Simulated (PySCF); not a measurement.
C2H6BFN2: NMR shielding calculation

- system: C2H6BFN2, SMILES C=NCB(N)F
- method: GIAO WP04/pcSseg-2 NMR shielding, non-relativistic, gas phase (PySCF 2.14.0)

The geometry comes from this level: PBE0-D3(BJ)/def2-SVP. Figures and captions count atoms from 1; the log counts them from 0 in places.

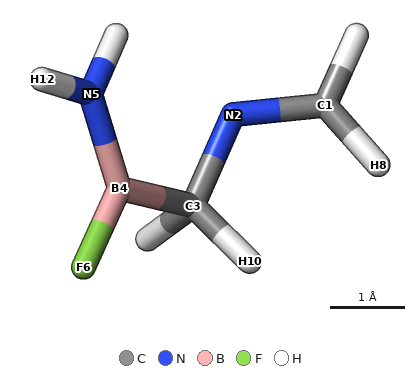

*The input geometry (stick view, seen at a tilt; atoms are numbered from 1 in the order of the input).*

Bond lengths as drawn: B–C 1.59 Å, B–F 1.34 Å, B–N 1.39 Å, C–H 1.10 to 1.11 Å, C–N 1.26 to 1.44 Å and H–N 1.01 Å.

**Input file**
```
{"job": {"kind": "nmr", "xc": "WP04", "basis": "pcSseg-2", "pop": false}, "charge": 0, "multiplicity": 1}
C      1.800746     1.029973    -0.057975
N      0.720814     0.516428    -0.461641
C      0.235211    -0.685099     0.161883
B     -1.265178    -0.526612     0.650294
N     -2.014964     0.598031     0.327628
F     -1.812129    -1.520318     1.370269
H      2.168696     1.958041    -0.519096
H      2.419948     0.589454     0.750265
H      0.210736    -1.488394    -0.599837
H      0.881835    -1.056841     0.985655
H     -1.601330     1.323351    -0.244936
H     -2.983182     0.729373     0.585386
```

The first line tells a small driver script what to run in PySCF; the rest is the geometry in Å.

Machine: 1 CPU thread, shared host.

Command:
```bash
OMP_NUM_THREADS=1 python <driver script> task.json out
```

**Log**
```
coarse grid: 10192 points
cycle   1  E = -320.8843314514  dE =  5.939e-01  |g| = 1.063e+00  |ddm| = 2.181e+00
cycle   2  E = -320.5702959880  dE =  3.140e-01  |g| = 1.666e+00  |ddm| = 1.509e+00
cycle   3  E = -321.0682402022  dE = -4.979e-01  |g| = 2.789e-01  |ddm| = 1.080e+00
cycle   4  E = -321.0834722443  dE = -1.523e-02  |g| = 9.664e-02  |ddm| = 1.729e-01
cycle   5  E = -321.0851034662  dE = -1.631e-03  |g| = 3.402e-02  |ddm| = 6.213e-02
cycle   6  E = -321.0853514851  dE = -2.480e-04  |g| = 6.632e-03  |ddm| = 2.346e-02
cycle   7  E = -321.0853598480  dE = -8.363e-06  |g| = 2.530e-03  |ddm| = 4.517e-03
final grid: 99448 points
cycle   8  E = -321.0926508526  dE = -1.848e-04  |g| = 1.003e-02  |ddm| = 5.649e-02
cycle   9  E = -321.0926279992  dE =  2.285e-05  |g| = 1.434e-02  |ddm| = 1.238e-02
cycle  10  E = -321.0926705544  dE = -4.256e-05  |g| = 2.070e-03  |ddm| = 7.444e-03
cycle  11  E = -321.0926712576  dE = -7.032e-07  |g| = 9.516e-04  |ddm| = 1.411e-03
cycle  12  E = -321.0926713993  dE = -1.417e-07  |g| = 4.420e-04  |ddm| = 6.263e-04
cycle  13  E = -321.0926714427  dE = -4.337e-08  |g| = 5.967e-05  |ddm| = 2.670e-04
cycle  14  E = -321.0926714432  dE = -5.887e-10  |g| = 2.210e-05  |ddm| = 3.535e-05
```

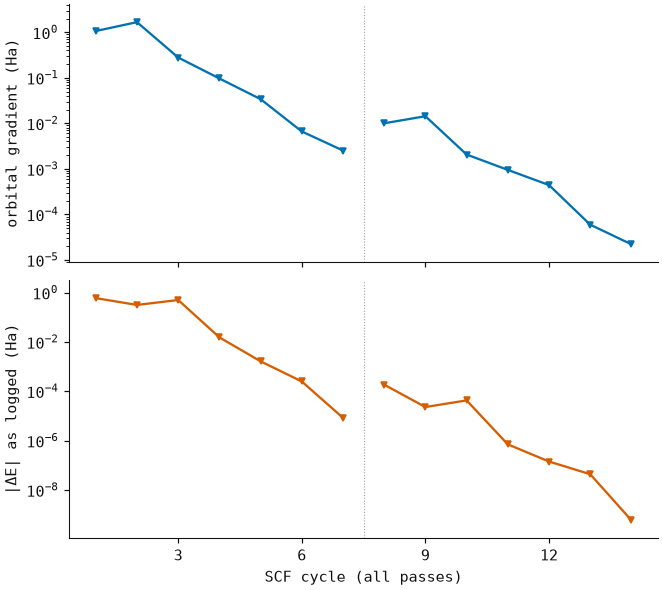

*Convergence of the self-consistent field: orbital gradient and size of the energy change against the SCF cycle. The dotted line marks the change from a coarse to the final integration grid.*

The first 7 cycles use a coarse grid, the final grid takes over at cycle 8, and the field converges after 14 cycles in all.

```
converged SCF energy = -321.0926714432

GIAO shielding tensors (ppm)
atom      isotropic    diamagn.    paramagn.     s11        s22        s33       span
  0 C       12.574     252.628    -240.054    -95.075     34.341     98.456    193.531
  1 N     -151.325     322.664    -473.989   -518.478   -184.625    249.127    767.605
  2 C      115.964     244.330    -128.366     88.190    100.524    159.177     70.987
  3 B       60.493     192.219    -131.726     25.380     74.470     81.629     56.249
  4 N      174.632     318.834    -144.202    102.064    203.238    218.594    116.530
  5 F      308.857     469.541    -160.685    186.356    300.276    439.939    253.583
  6 H       24.588      29.982      -5.394     23.543     23.851     26.370      2.827
  7 H       24.291      30.976      -6.685     21.309     24.451     27.113      5.804
  8 H       28.121      30.215      -2.094     26.133     27.409     30.820      4.687
  9 H       28.771      31.613      -2.843     26.660     28.720     30.932      4.272
 10 H       27.858      32.327      -4.469     21.930     27.560     34.085     12.154
 11 H       28.695      29.317      -0.621     24.032     25.444     36.611     12.579
```

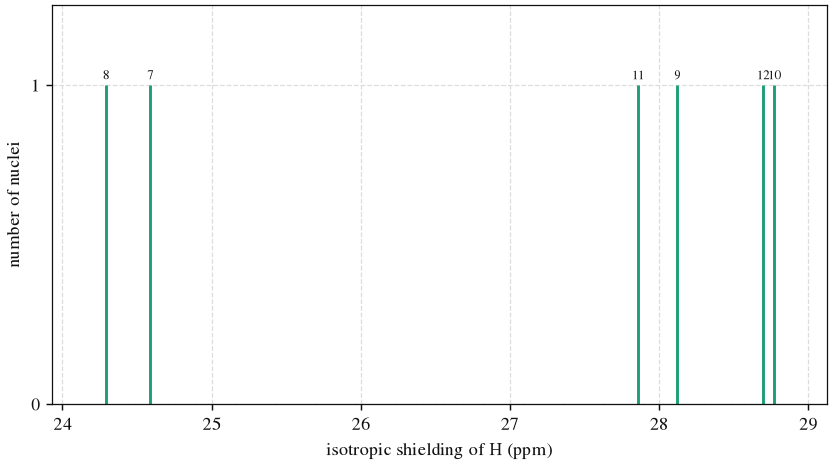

*Isotropic shieldings of the hydrogen nuclei in this fixed geometry, labelled by atom number; shielding grows to the right, so chemical shift grows to the left.*

The least shielded is H8 (24.3 ppm), the most shielded H10 (28.8 ppm).

**Key numbers**

- outcome: converged
- total energy: −321.092671 hartree
- HOMO: −8.56 eV
- LUMO: −2.58 eV
- dipole moment: 1.61 D
- isotropic shielding, C: 12.6 to 116.0 ppm
- isotropic shielding, N: −151.3 to 174.6 ppm
- isotropic shielding, B: 60.5 ppm
- isotropic shielding, F: 308.9 ppm
- isotropic shielding, H: 24.3 to 28.8 ppm
- wall time: 42 s
- peak memory: 1.1 GiB

Hardware: one thread of Arm Neoverse V1. The machine was shared with other jobs.
